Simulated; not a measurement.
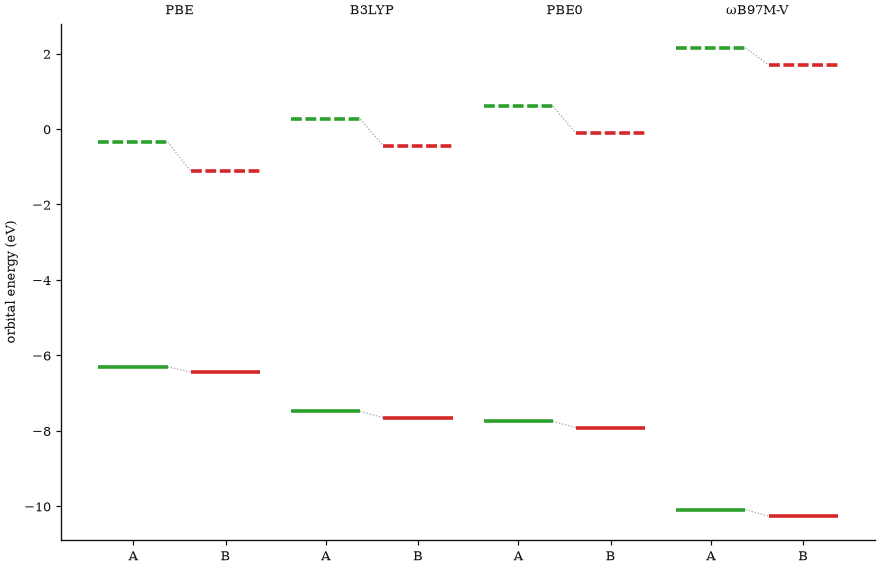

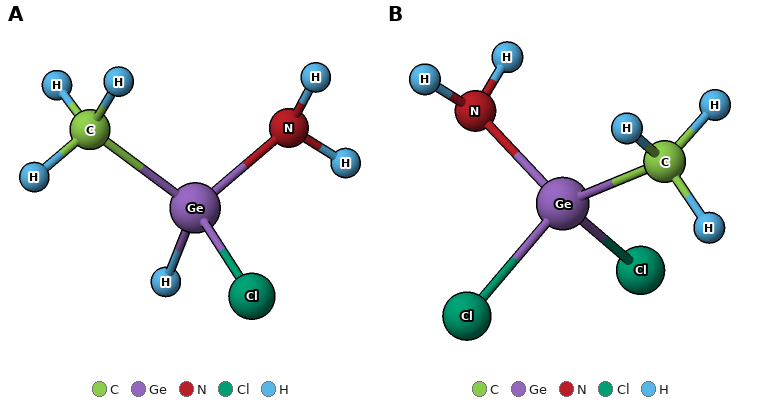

One change: A, CH₆ClGeN (SMILES [CH3][Ge@@H]([NH2])[Cl]), becomes B, CH₅Cl₂GeN (SMILES [CH3][Ge]([NH2])([Cl])[Cl]). H on Ge is replaced by Cl. HOMO (solid) and LUMO (dashed) computed in def2-TZVPP at PBE0-D4/def2-TZVP geometries, both minima by their frequencies, gas phase. Empty levels above zero depend strongly on the basis.

**What does the change do to HOMO and LUMO?**

PBE: the HOMO falls by 0.14 eV, the LUMO falls by 0.78 eV, and the separation goes from 5.96 to 5.32 eV. B3LYP: the HOMO falls by 0.17 eV, the LUMO falls by 0.71 eV, and the separation goes from 7.75 to 7.20 eV. PBE0: the HOMO falls by 0.16 eV, the LUMO falls by 0.72 eV, and the separation goes from 8.36 to 7.80 eV. ωB97M-V: the HOMO falls by 0.17 eV, the LUMO falls by 0.45 eV, and the separation goes from 12.24 to 11.96 eV.

**Do the functionals agree on the effect?**

They agree on the direction for both levels; the HOMO shift lies between −0.17 and −0.14 eV and the LUMO shift between −0.78 and −0.45 eV, while the separations themselves differ by up to 6.6 eV between functionals.
